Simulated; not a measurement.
Single-point calculation of Gd

System: Gd (2 atoms in the cell).
Method: DFT, PBEsol, PAW with the program's default frozen-core files, scalar-relativistic, spin-polarised.

It belongs to a series of runs on one base structure; here: PAW files. Figures and captions count atoms from 1; the log counts them from 0 in places.

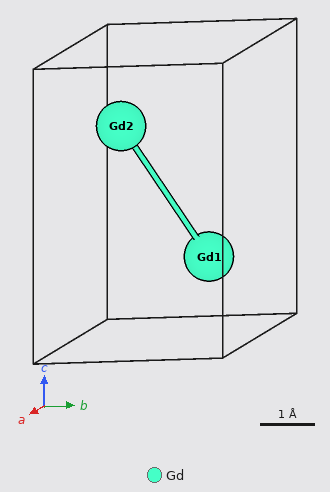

**Figure 1.** The structure as given in the input (ball-and-stick view of the cell of the calculation, seen slightly off an axis; atoms are numbered from 1 in the order of the input). Near neighbours in the crystal (not all of them lie inside the picture): Gd has 12 Gd at 3.51 to 3.57 Å.

**Input**
```yaml
crystal:
  lattice:
    - [3.5661231483, 0.0, 0.0]
    - [-1.7830615741, 3.0883532394, 0.0]
    - [0.0, 0.0, 5.6971677851]
  atoms:
    - { symbol: Gd, position: [0.3333333333, 0.6666666667, 0.25], spin: 7.0 }
    - { symbol: Gd, position: [0.6666666667, 0.3333333333, 0.75], spin: 7.0 }
magnetization:
  spin_polarized: true
kpoints:
  mp_grid: { grid: [16, 16, 9] }
scf:
  occupations: { method: fermi_dirac, width: 0.05 }
hamiltonian:
  xc: pbesol
  pseudopotentials: { kind: paw }
output:
  forces: true
  stress: true
  eigenvalues: true
```

Run on 4 threads of Arm Neoverse V2, 24 GiB of memory available, shared host.

Launched with:
```bash
dft run input.yaml --threads 4 --pin off --max-ram 10240MiB --backend cpu --events-out ev --progress --plain --runs-dir out
```

**Output**
```
Engine: dft, aarch64-unknown-linux-gnu
Pseudopotentials: kind: paw
Pseudopotential: Gd, paw, valence charge 18, recommended cutoff 420 eV (normal), Gd.paw
Functional definition: PBEsol
  exchange = pbesol_x
  correlation = pbesol_c
Crystal: 2 atoms, lattice volume = 62.745 Å³
Basis set: ecut = 420 eV, 1225 PW (Γ), exchange–correlation on 48×48×80 points (8 copies of the dense FFT grid, shifted against one another)
Bands: 30, of which v1, the nominal top of the filled ones, is band 18 counted from 1 (17 counted from 0)
Symmetry: 24 space group operations
Space group: P63/mmc (ITA 194), of the structure as read, at distance tolerance 4.0e-5 Å
Magnetic group: BNS 194.263 (UNI 1493), of the structure as read, at distance tolerance 4.0e-5 Å
k-points: 150 of 2304
Non-local potential: Gd, projectors of the file, l = 0: 3, l = 1: 2, l = 2: 2, l = 3: 3
PAW form: soft (Blöchl's): semilocal exchange-correlation on the pseudo side does not see the compensation charge
PAW frozen core: Gd, regenerated for the run's functional, and the local potential with it (the file was generated under x = pbe(κ = 0.804, μ = 0.2195149727645171), c = pbe(β = 0.06672455060314922))
PAW one-centre angular grid: Gd, 590 points (default); XC on 64 Gauss nodes
Initial density: superposition of atomic densities (chi_scale 0.1, normalization cell)
Starting moments: Σ|m| = 14 μB on 2 of 2 sites
Initial wavefunctions: pseudopotential atomic-orbital guess
Functional: x = pbesol(κ = 0.804, μ = 0.12345679012345678), c = pbesol(β = 0.046)
iter 1 solved again at ethr=1.28e-3 eV; its pass at ethr=3.10e-3 eV (dr2=4.60e-1 eV) is discarded
SCF iter   1: F=—  HF=-18455.454485 eV  |F-HF|=—  |Δ(HF+E_count)|=         —  Δρ=3.05e-2 (↑7.06e-3 ↓3.05e-2)  dr2=4.56e-1  dr2_m=1.80e-1  M=14.322 μB ∫|m|=14.322 μB  β_m=0.30  ethr=1.28e-3  ⟨swp⟩=1.0  Hψ=42475  notcnv=0
Mixer restart at iter 1: flushing history
preconditioner: auto → Kerker (q_TF=auto, 2.487 Å⁻¹)  [metal: Δε(μ)=0.001 eV  Ē_g=11.054 eV  σ=0.050 eV  W_gap=0.00  n_scr=22 (ndim 8)  ℏωp=26.5 eV  f_vac=0.000  D(μ)=7.08/eV (n_scr^D=98)]
spin=Collinear: Kerker preconditioning applied to the charge; magnetization (m = ρ↑ − ρ↓) channel mixes plain (no charge-response kernel on spin).
SCF iter   2: F=—  HF=-18455.592293 eV  |F-HF|=—  |Δ(HF+E_count)|=   1.38e-1  Δρ=2.55e-2 (↑6.91e-3 ↓2.55e-2)  dr2=3.10e-1  dr2_m=1.35e-1  M=14.412 μB ∫|m|=14.412 μB  β_m=0.39  ethr=1.27e-3  ⟨swp⟩=2.0  Hψ=10968  notcnv=0
SCF iter   3: F=—  HF=-18455.846325 eV  |F-HF|=—  |Δ(HF+E_count)|=   2.54e-1  Δρ=1.31e-2 (↑3.02e-3 ↓1.31e-2)  dr2=1.22e-1  dr2_m=2.60e-2  M=14.775 μB ∫|m|=14.775 μB  β_m=0.51  ethr=8.62e-4  ⟨swp⟩=3.0  Hψ=18734  notcnv=0  defer=4
SCF iter   4: F=—  HF=-18455.930467 eV  |F-HF|=—  |Δ(HF+E_count)|=   8.41e-2  Δρ=3.38e-3 (↑1.74e-3 ↓3.38e-3)  dr2=4.96e-3  dr2_m=2.07e-3  M=15.053 μB ∫|m|=15.053 μB  β_m=0.75  ethr=3.40e-4  ⟨swp⟩=3.0  Hψ=20830  notcnv=0  defer=5
SCF iter   5: F=—  HF=-18455.940446 eV  |F-HF|=—  |Δ(HF+E_count)|=   9.98e-3  Δρ=1.33e-3 (↑9.35e-4 ↓1.33e-3)  dr2=1.11e-3  dr2_m=5.44e-4  M=15.136 μB ∫|m|=15.136 μB  β_m=0.88  ethr=1.38e-5  ⟨swp⟩=2.1  Hψ=18298  notcnv=0  defer=13
SCF iter   6: F=—  HF=-18455.942747 eV  |F-HF|=—  |Δ(HF+E_count)|=   2.30e-3  Δρ=2.64e-4 (↑2.64e-4 ↓2.56e-4)  dr2=1.62e-5  dr2_m=3.32e-5  M=15.210 μB ∫|m|=15.210 μB  β_m=0.94  ethr=3.08e-6  ⟨swp⟩=2.0  Hψ=16884  notcnv=0  defer=13
SCF iter   7: F=—  HF=-18455.942925 eV  |F-HF|=—  |Δ(HF+E_count)|=   1.78e-4  Δρ=1.19e-4 (↑1.13e-4 ↓1.19e-4)  dr2=4.74e-6  dr2_m=6.33e-6  M=15.229 μB ∫|m|=15.229 μB  β_m=0.97  ethr=4.50e-8  ⟨swp⟩=2.5  Hψ=15634  notcnv=0  defer=13
SCF iter   8: F=—  HF=-18455.942967 eV  |F-HF|=—  |Δ(HF+E_count)|=   4.26e-5  Δρ=3.41e-5 (↑1.47e-5 ↓3.41e-5)  dr2=1.33e-6  dr2_m=7.05e-8  M=15.243 μB ∫|m|=15.243 μB  β_m=0.98  ethr=1.32e-8  ⟨swp⟩=2.9  Hψ=15582  notcnv=0  defer=13
SCF iter   9: F=—  HF=-18455.942969 eV  |F-HF|=—  |Δ(HF+E_count)|=   1.36e-6  Δρ=8.77e-6 (↑3.83e-6 ↓8.77e-6)  dr2=9.21e-8  dr2_m=1.21e-8  M=15.242 μB ∫|m|=15.242 μB  β_m=0.99  ethr=3.69e-9  ⟨swp⟩=2.0  Hψ=14445  notcnv=0  defer=13
SCF iter  10: F=-18455.942969 eV  HF=-18455.942969 eV  |F-HF|=2.79e-9  |Δ(HF+E_count)|=   1.08e-7  Δρ=2.83e-6 (↑6.21e-7 ↓2.83e-6)  dr2=5.08e-9  dr2_m=1.28e-9  M=15.243 μB ∫|m|=15.243 μB  ethr=2.56e-10  ⟨swp⟩=4.4  Hψ=38084  notcnv=0
SCF 1 converged in 10 iterations: F = -18455.942969 eV  dr2 = 5.08e-9
  greatest PAW one-centre occupation: 0.999 electrons in one spin orbital (limit 2), on the Gd atom at site 1 (counted from 0), in its partial waves of l = 0
```

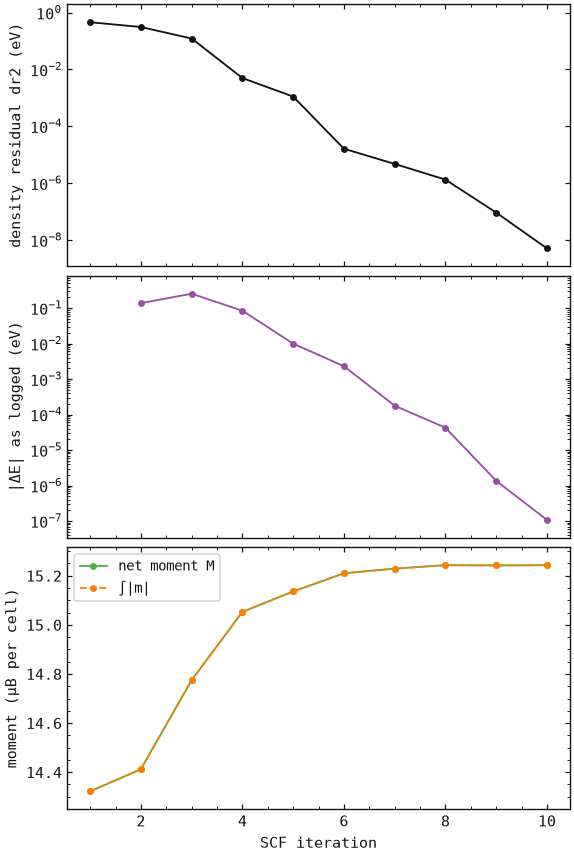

**Figure 2.** Convergence of the self-consistent field: density residual dr2, size of the energy change and magnetic moment against the SCF iteration. The residual falls at every step. The net moment goes from 14.3 to 15.2 μB per cell.

```
SCF converged after 10 iterations
Magnetization: 15.2427 μB (25.6214 up, 10.3786 down)
Absolute magnetization: 15.2427 μB (∫|ρ↑−ρ↓|, with the PAW one-centre terms)
Spin contamination: 0.0145 ħ² per cell (⟨S²⟩ above its minimum at these occupations)
Per-site moments (μB) at R_I (Å): [(7.342221838015468, 1.449836765278211), (7.342221838015466, 1.449836765278211)]
Free energy (F): -18455.942969 eV
Harris-Foulkes:  -18455.942969 eV  (|F-HF|=2.79e-9)
Internal energy: -18455.914018 eV  (E = F + TS)
E sigma→0 (E₀):  -18455.928494 eV
Entropy (-TS):   -0.028950 eV (-14.475 meV/atom)
Fermi energy:    12.848450 eV
--- Per-component energies (eV) ---
  E_band       = -38.554062
  E_kinetic    = 806.979361
  E_local      = -4126.600807  (includes V_loc(G=0)·N_el)
  E_nonlocal   = 585.297990
  E_hartree    = 1706.074679
  E_xc         = -462.632218
  E_vxc        = -504.022221  (∫ρ·V_xc dr)
  E_paw        = -12694.312727  (= ΣΔE_a)
  E_vpaw       = -212.362426  (= ΣTr[D̂ρ^β])
  E_aug_tail   = 0.000000  (compensation charges beyond the density's cutoff)
  E_ewald      = -4272.042639
  E_core_change = 1.322342  (= ΣΔE_core)
  E_smearing   = -0.028950  (= −TS)
  E_closure    = 0.000000  (closes the sum)
  Σ components = -18455.942969   (vs F -18455.942969, Δ=0.00e0)
--- Forces (eV/Å), atoms counted from 1 ---
  atom   1  Gd     0.00000000    -0.00000000     0.00000000
  atom   2  Gd    -0.00000000     0.00000000    -0.00000000
  max |Σ_I F_I| component: 2.89e-18 eV/Å
--- Stress (GPa, compression-positive) ---
       -0.005296      -0.000000       0.000000
        0.000000      -0.005296      -0.000000
        0.000000      -0.000000       0.024582
  P = ⅓ Tr σ = 0.0047 GPa (0.047 kbar)
--- Band table (eV; the first three rows and the last of 300) ---
  k-point 0 ↑: bands = ["-32.2585", "-32.1718", "-10.1273", "-9.3967", "-9.3967", "-9.2733", "-9.2733", "-9.2547", "7.7098", "8.1645", "8.1806", "8.1874", "8.2428", "8.2428", "8.2455", "8.2455", "8.2690", "8.2690", "8.2752", "8.3151", "8.3151", "8.3470", "8.3530", "10.2849", "14.1155", "14.2038", "14.2038", "14.3462", "14.8687", "14.8687"]
  k-point 1 ↑: bands = ["-32.2559", "-32.1745", "-10.1030", "-9.3930", "-9.3930", "-9.2833", "-9.2771", "-9.2771", "7.8025", "8.1603", "8.1842", "8.1887", "8.2287", "8.2287", "8.2610", "8.2610", "8.2631", "8.2631", "8.2737", "8.3209", "8.3209", "8.3472", "8.3528", "10.2648", "13.9586", "14.1510", "14.1510", "14.2638", "14.7939", "14.7939"]
  k-point 2 ↑: bands = ["-32.2485", "-32.1820", "-10.0324", "-9.3824", "-9.3824", "-9.3649", "-9.2879", "-9.2879", "8.0621", "8.1639", "8.1760", "8.2050", "8.2179", "8.2179", "8.2455", "8.2455", "8.2689", "8.2835", "8.2835", "8.3300", "8.3300", "8.3477", "8.3523", "10.1731", "13.6185", "14.0411", "14.0617", "14.0617", "14.6080", "14.6080"]
  k-point 149 ↓: bands = ["-28.9925", "-28.9910", "-7.6401", "-7.6355", "-7.4226", "-7.3669", "-6.9982", "-6.9875", "12.4914", "12.5243", "12.8126", "12.8846", "13.3212", "13.3303", "13.3618", "13.3722", "13.3799", "13.3936", "13.4858", "13.4865", "13.5763", "13.5763", "13.7121", "13.7146", "13.8572", "13.9068", "14.5531", "14.6126", "16.3996", "16.8038"]
```

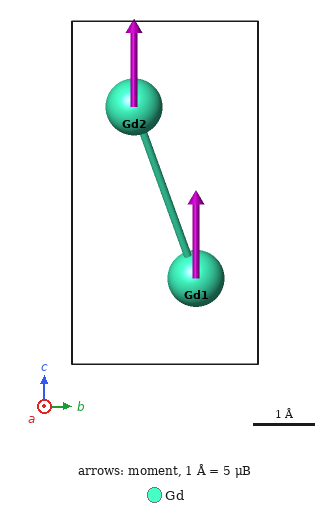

**Figure 3.** Magnetic moments of the sites as pink arrows (ball-and-stick view of the cell of the calculation, along the a axis; atoms are numbered from 1 in the order of the input); small moments hardly show. The run is collinear, so the axis drawn is arbitrary. Site moments: Gd1, Gd2 (7.34 μB). They are counted near the atoms and needn't add up to the moment of the cell.

**Summary**

- outcome: converged
- space group (tolerance 0.01 Å): P6₃/mmc (194)
- electrons treated: 36
- free energy: −18455.9430 eV
- Fermi energy: 12.848 eV
- net moment of the cell: 15.24 μB
- integrated absolute moment: 15.24 μB
- pressure: 0.00 GPa
- largest force (length of the vector): under 0.001 eV/Å
- wall time: 11 s (CPU time 38 s)
- peak memory: 0.68 GiB
